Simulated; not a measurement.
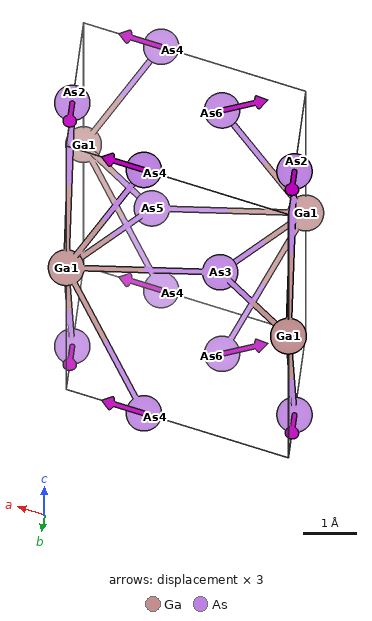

This is a relaxation of crystalline GaAs5 (a generated structure, set up in P-62m) (coarse preliminary run). The starting structure is drawn; purple arrows show the displacements (the part carried along by the change of the cell is left out), 3 times their true length.

A ball-and-stick model of the cell of the calculation, seen from a free direction.

Theory: DFT PBE, scalar-relativistic, plane waves, PAW. Settings: plane-wave cutoff 420 eV; k-point mesh 6 × 6 × 4; occupations gaussian; smearing width 0.1 eV; no spin polarisation; cell and atoms relaxed; force threshold 0.04 eV/Å; at most 70 steps.

### Which element moves most?

Arsenic: up to 0.33 Å, against 0.00 Å for gallium.

### What did the optimiser do to the structure, and how much energy did it gain?

The energy falls by 21.0 meV per atom in 6 accepted moves (9 points after the start). Largest force component: 0.21 eV/Å at the start, 0.0011 eV/Å at the end. The pressure goes from 0.26 to 0.11 GPa. The line search rejected the trial steps at points 4, 7 of the run, counted from 0. The SCF was repeated once at an unchanged geometry on a basis and grid sized afresh for the cell, which shifted the energy by 0.2 meV per atom at most. The largest moves relative to the cell, 0.33 Å, are those of As2, As4 and As6. As4 goes along +a. Ga stays in place. The volume changes by +4.0 %, with a = b 5.085 → 5.157 Å (+1.4 %), c 5.224 → 5.283 Å (+1.1 %). Among the contacts that change: As2–As4 3.077 → 2.545 Å, As2–As4 (another image) 2.868 → 3.215 Å, Ga1–As2 3.159 → 3.023 Å, Ga1–As3 2.936 → 2.977 Å. The space group stays P-62m (No. 189). Cost: 2.2 min on 1 thread of Intel(R) Xeon(R) Platinum 8259CL CPU @ 2.50GHz (Skylake/Cascade Lake), with other jobs on the host, peak memory 0.47 GiB.
